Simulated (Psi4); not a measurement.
# H3P3 (SMILES [pH]1[pH][pH]1) at MP4(SDQ)/cc-pwCVDZ (Cholesky decomposition)

What is the energy difference between two shapes of H3P3 at MP4(SDQ)/cc-pwCVDZ (Cholesky decomposition)? 

The calculation is run with Psi4 1.11.

## Step 1: The system as given

H3P3: 6 atoms, total charge 0, spin state singlet. As SMILES, `[pH]1[pH][pH]1`. The shape comes from GFN2-xTB, which is rough for such elements, and wasn't checked as a minimum.

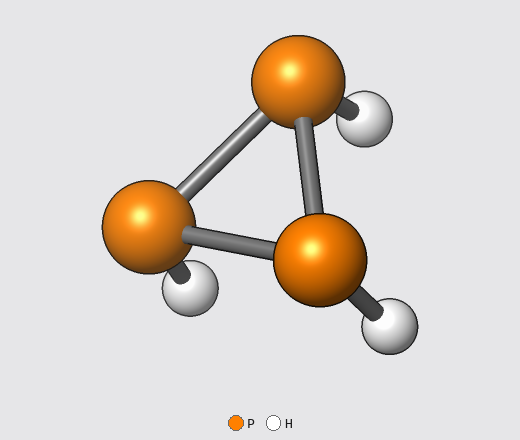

The structure, seen from a chosen angle (phosphorus orange, hydrogen white).

## Step 2: The energy at MP4(SDQ)/cc-pwCVDZ (Cholesky decomposition)

Input file job.inp:

```
memory 1600 mb

molecule system {
  P
  P 1 2.193903
  P 1 2.19409 2 60.00494
  H 1 1.400846 2 97.47584 3 94.32705
  H 2 1.400923 1 97.4646 4 -0.02549
  H 3 1.400548 1 97.4313 4 -0.00613
}

set {
  scf_type cd
  freeze_core true
}

energy('mp4(sdq)/cc-pwCVDZ')
print_variables()
```

On the command line:

```
psi4 -i job.inp -o job.out -n 1
```

job.out:

```text
Psi4 1.11 release

   => Loading Basis Set <=

    Name: CC-PWCVDZ
    Role: ORBITAL
    Keyword: BASIS

         ---------------------------------------------------------
                                   SCF
                              RHF Reference
                        1 Threads,   1525 MiB Core
         ---------------------------------------------------------

  ==> Geometry <==

    Molecular point group: c1
    Full point group: C1

    Geometry (in Angstrom), charge = 0, multiplicity = 1:

[... 82 lines left out ...]
   @RHF iter   5: -1023.96358719102864   -8.29473e-05   2.09000e-05 DIIS
[... 6 lines left out ...]
  Energy and wave function converged.
[... 50 lines left out ...]
 Dipole X            :         -3.0917480            3.8927305            0.8009825
[... 110 lines left out ...]
        OS MP2 correlation energy:            -0.276866086522
[... 7 lines left out ...]
      * MP2.5 total energy:                -1024.344755074071
[... 8 lines left out ...]
        MP4(SDQ) correlation energy:          -0.406827158608
[... 40 lines left out ...]
  "SCF TOTAL ENERGY"                       =>   -1023.963596694824
[... 2 lines left out ...]
  Array Variable Map:
  ----------------------------------------------------------------------------
  "CURRENT DIPOLE"                         =>       0.800982493562 ... 0.000089836034 1 by 3
  "SCF DIPOLE"                             =>       0.800982493562 ... 0.000089836034 1 by 3
  "SCF TOTAL ENERGIES"                     =>   -1023.701025438867 ... -1023.963596694824 1 by 12

    Psi4 run time: 0:00:21.60
```

It took 23 s on 1 thread of Intel Xeon 6975P-C (Granite Rapids), shared host; peak memory 0.87 GiB.

## Step 3: The distorted shape at the same level

Input file h3p3.in:

```
memory 1.6 GB

molecule {
  0 1
  P     -1.69105733    -1.83768496    -0.98367804
  P      2.34468336    -1.16645802    -0.57769495
  P     -0.17105612    -0.69862041     2.61727257
  H     -2.39800009     0.48331446    -1.96156406
  H      2.39641083     1.33707572    -1.44607512
  H     -0.49621751     1.87053596     2.30162595
  units bohr
}

set {
  scf_type    cd
  freeze_core true
}

energy("mp4(sdq)/cc-pwCVDZ")
print_variables()
```

On the command line:

```
psi4 h3p3.in h3p3.out -n 1
```

h3p3.out:

```text
Psi4 1.11 release

   => Loading Basis Set <=

    Name: CC-PWCVDZ
    Role: ORBITAL
    Keyword: BASIS

         ---------------------------------------------------------
                                   SCF
                              RHF Reference
                        1 Threads,   1525 MiB Core
         ---------------------------------------------------------

  ==> Geometry <==

    Molecular point group: c1
    Full point group: C1

    Geometry (in Bohr), charge = 0, multiplicity = 1:

[... 82 lines left out ...]
   @RHF iter   5: -1023.96038977897138   -8.67256e-05   2.12212e-05 DIIS
[... 6 lines left out ...]
  Energy and wave function converged.
[... 50 lines left out ...]
 Dipole X            :          0.3629334           -0.4860682           -0.1231348
[... 110 lines left out ...]
        OS MP2 correlation energy:            -0.275970625123
[... 7 lines left out ...]
      * MP2.5 total energy:                -1024.340679896354
[... 8 lines left out ...]
        MP4(SDQ) correlation energy:          -0.405744763961
[... 40 lines left out ...]
  "SCF TOTAL ENERGY"                       =>   -1023.960399265923
[... 2 lines left out ...]
  Array Variable Map:
  ----------------------------------------------------------------------------
  "CURRENT DIPOLE"                         =>      -0.123134809239 ... -0.178084490734 1 by 3
  "SCF DIPOLE"                             =>      -0.123134809239 ... -0.178084490734 1 by 3
  "SCF TOTAL ENERGIES"                     =>   -1023.809783143306 ... -1023.960399265923 1 by 12

    Psi4 run time: 0:00:21.93
```

Wall time 24 s (1 thread of Intel Xeon 6975P-C (Granite Rapids), shared host); peak memory 0.88 GiB.

## Step 4: Results

At MP4(SDQ)/cc-pwCVDZ (Cholesky decomposition), 15 core orbitals frozen:

| quantity | value |
| --- | --- |
| first shape: total energy | -1024.37042 Eh |
| first shape: HOMO energy (Hartree–Fock orbitals) | -9.57 eV |
| first shape: LUMO energy (Hartree–Fock orbitals) | 2.53 eV |
| first shape: HOMO–LUMO gap (Hartree–Fock orbitals) | 12.10 eV |
| first shape: correlation energy (15 core orbitals frozen) | -406.8 mEh |
| distorted shape: total energy | -1024.36614 Eh |
| distorted shape: HOMO energy (Hartree–Fock orbitals) | -9.52 eV |
| distorted shape: LUMO energy (Hartree–Fock orbitals) | 2.54 eV |
| distorted shape: HOMO–LUMO gap (Hartree–Fock orbitals) | 12.05 eV |
| distorted shape: correlation energy (15 core orbitals frozen) | -405.7 mEh |
| energy change with the atoms displaced | 0.116 eV |

What this shows: With the atoms displaced the energy rises by 0.12 eV (2.7 kcal/mol). The first shape isn't relaxed at this level, so the change isn't measured from a minimum.
